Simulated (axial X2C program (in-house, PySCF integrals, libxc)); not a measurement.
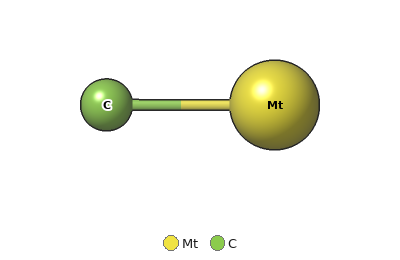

Figure 1. The molecule at the reference distance of 1.770 Å.

MtC⁺: relativistic diatomic calculation

MtC⁺, single determinant with Ω = 1. Level asked for: PBE0, two-component X2C with atomic mean-field Coulomb and Gaunt terms, Mt dyall-cv3z, C dyall-v3z (cores contracted) (axial X2C program (in-house, PySCF integrals, libxc)).

## What the run reported

```
   quantity                                                                  value
    outcome                            not converged in a step after the SCF shown
   hardware  1 thread of AMD EPYC (Zen 3), 24 GiB of memory available, shared host
  wall time                                                                  2.4 s
peak memory                                                                0.8 GiB
```

## What went wrong

The SCF whose log is shown converged, but a later step did not. The run therefore gave no full result.

## Input file
```
{"zs": [109, 6], "q": 1, "bas": ["dyall-cv3z", "dyall-v3z"], "levels": ["PBE0", "HF", "BHandHLYP"], "cc": true, "r0": 1.92, "thr": -2.0, "nmax": 90, "npts": 10, "nst": 2, "ntry": 6}
```

The line is the task of a batch: nuclear charges, charge, bases, the levels to run, a first guess of the distance and further settings. This report covers PBE0 with spin-orbit coupling. The log is that of the reference distance 1.77 Å.

The run was one of a batch that the task file lists, launched with:
```bash
python <driver script> task.json out
```

## Log
```
two-component X2C + atomic mean field  PBE0
basis functions 263  fitting functions 1197  grid points 5077
iter        total energy     max residual
   1     -43898.072261568     3.43e+01
   2     -43900.626512433     1.73e+01
   3     -43901.049325232     8.51e-01
   4     -43901.056466875     1.84e+00
   5     -43901.068141054     2.89e-01
   6     -43901.085919650     8.84e-01
   7     -43901.100161465     1.14e-01
   8     -43901.101080475     4.54e-02
   9     -43901.101195474     1.95e-02
  10     -43901.101210570     4.30e-03
  11     -43901.101215415     3.32e-03
  12     -43901.101216629     6.28e-04
  13     -43901.101217059     4.09e-04
  14     -43901.101217118     1.63e-04
  15     -43901.101217140     5.29e-05
  16     -43901.101217144     3.71e-05
  17     -43901.101217145     3.29e-05
  18     -43901.101217145     8.00e-06
converged
one-electron -59383.29354093  Coulomb 16029.50506195  exact exchange -168.01240995  xc functional -518.37102321  nuclear repulsion 195.52649488  atomic mean-field constant -56.45579989
```

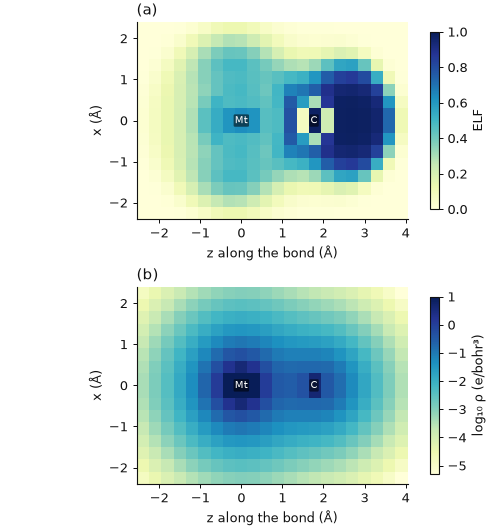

Figure 2. (a) electron localisation function; (b) electron density on a logarithmic scale, in a plane that holds the axis, at 1.77 Å, on points 0.3 Å apart (one half computed, the other mirrored); the structure near the nuclei is finer than these points.

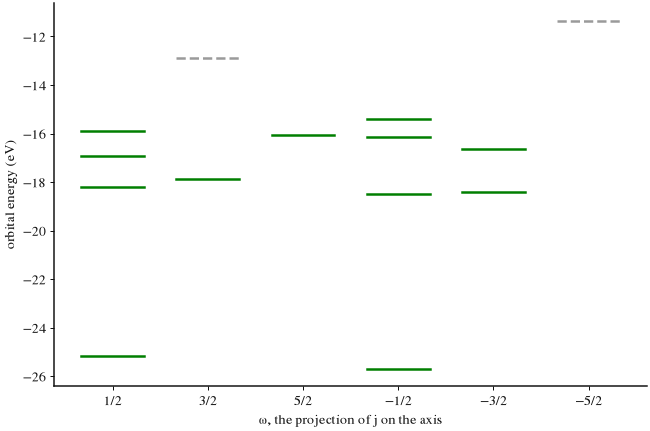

Figure 3. Orbital energies near the frontier at 1.77 Å, filled (solid) and empty (dashed). The highest filled spinor (−1/2; 52 % Mt s, 24 % Mt d) lies at −15.40 eV, the lowest empty one (3/2; 90 % Mt d, 9 % C p) at −12.90 eV.
